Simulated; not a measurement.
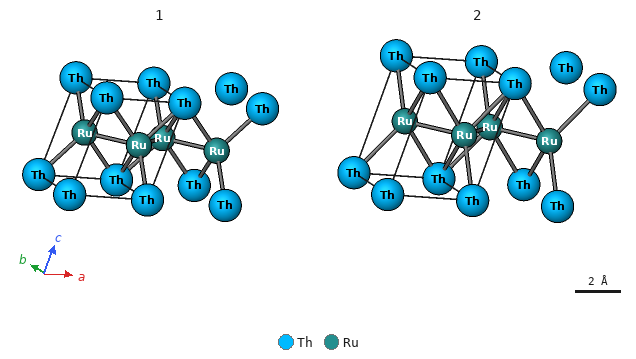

Two geometries of a crystal of ThRu₂ (a generated structure, set up in I4/mmm), drawn at one scale. One is the start of a relaxation, the other its converged end. Style: ball-and-stick. Shown: the cell of the calculation, repeated 2 × 1 × 1 with one cell outlined, from a free direction.

Computed with DFT, PAW plane waves, r2SCAN. Set-up: plane-wave cutoff 500 eV; k-point mesh 9 × 9 × 9; occupations fermi dirac; smearing width 0.1 eV; no spin polarisation; cell and atoms relaxed; at most 80 steps.

**Which geometry has the lower energy?**

Structure 1 is the relaxed one. The start is a swapped structure. After 8 accepted moves (10 points after the start) the energy has fallen by 2.724 eV per cell of the calculation. All forces vanish by symmetry, so only the cell relaxes. The pressure goes from −23.07 to 0.00 GPa. The SCF was repeated twice at an unchanged geometry on a basis and grid sized afresh for the cell, which shifted the energy by 4.7 meV per cell of the calculation at most. No atom moves by more than 0.005 Å relative to the cell. The drawn cell changes as follows: a = b 4.203 → 3.847 Å (−8.5 %), c 5.910 → 4.999 Å (−15.4 %), α 69.2° → 67.4°, β 69.2° → 67.4°; the volume changes by −31.2 %. Among the contacts that change: Ru–Th 3.307 → 2.846 Å, Ru–Ru 2.972 → 2.720 Å. The space group stays I4/mmm (No. 139).

Cost: the run behind this (3 atoms in its input) took 3 min on 2 threads of Arm Neoverse V1, with a peak memory of 0.72 GiB. The command was `dft run input.yaml --threads 2 --pin off --max-ram 2560MiB --backend cpu --events-out ev --progress --plain --runs-dir out`. The host was shared, and the program was a development build.
